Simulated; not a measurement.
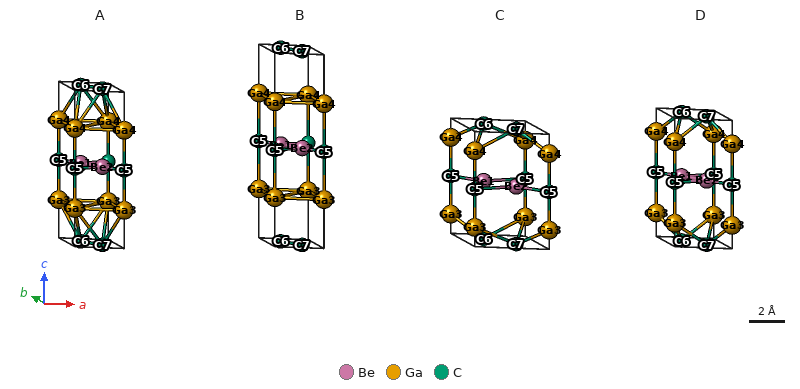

4 geometries from one relaxation of solid Be₂Ga₂C₃ (a generated structure, set up in P6/mmm) (coarse preliminary run), in shuffled order. Style: ball-and-stick. Shown: the cell of the calculation, slightly off an axis.

All numbers below come from DFT PBE, scalar-relativistic, plane waves, PAW. (plane-wave cutoff 420 eV; k-point mesh 6 × 6 × 4; occupations gaussian; smearing width 0.1 eV; no spin polarisation; cell and atoms relaxed; force threshold 0.04 eV/Å; at most 70 steps)

Order the frames from highest to lowest energy.

Answer. C, D, A, B. They are steps 0, 5, 10, 23, at +10.331 eV per cell of the calculation, +5.167 eV per cell of the calculation, +1.770 eV per cell of the calculation relative to the last. Over 19 accepted moves (23 points after the start) the energy falls by 10.331 eV per cell of the calculation. The largest force component goes from 2.7 to 0.0047 eV/Å. The pressure goes from −15.99 to 0.21 GPa. The line search rejected the trial step at point 12 of the run, counted from 0. At 3 points the geometry stayed and the basis and grid were re-selected for the new cell (energy shift of 0.763 eV per cell of the calculation at most each time). The largest moves relative to the cell, 0.96 Å, are those of Ga3 and Ga4. Ga4 goes along −c. Be and C stay in place. Cell: a = b 4.345 → 2.874 Å (−33.9 %), c 6.705 → 11.280 Å (+68.2 %). Volume −26.4 %. Among the contacts that change: Ga3–Ga4 2.241 → 5.700 Å, Ga3–Ga3 4.345 → 2.874 Å, C6–C7 2.509 → 1.659 Å, Be1–C5 2.509 → 1.659 Å. New near contacts form: Be1–Be2 (2.51 → 1.66 Å), C6–C7 (2.51 → 1.66 Å). Near contacts open: Ga3–Ga4 (2.24 → 5.70 Å). The space group stays P6/mmm (No. 191). The run took 2.1 min on 1 thread of Intel(R) Xeon(R) Platinum 8259CL CPU @ 2.50GHz (Skylake/Cascade Lake), on a shared host, peak memory 0.51 GiB.
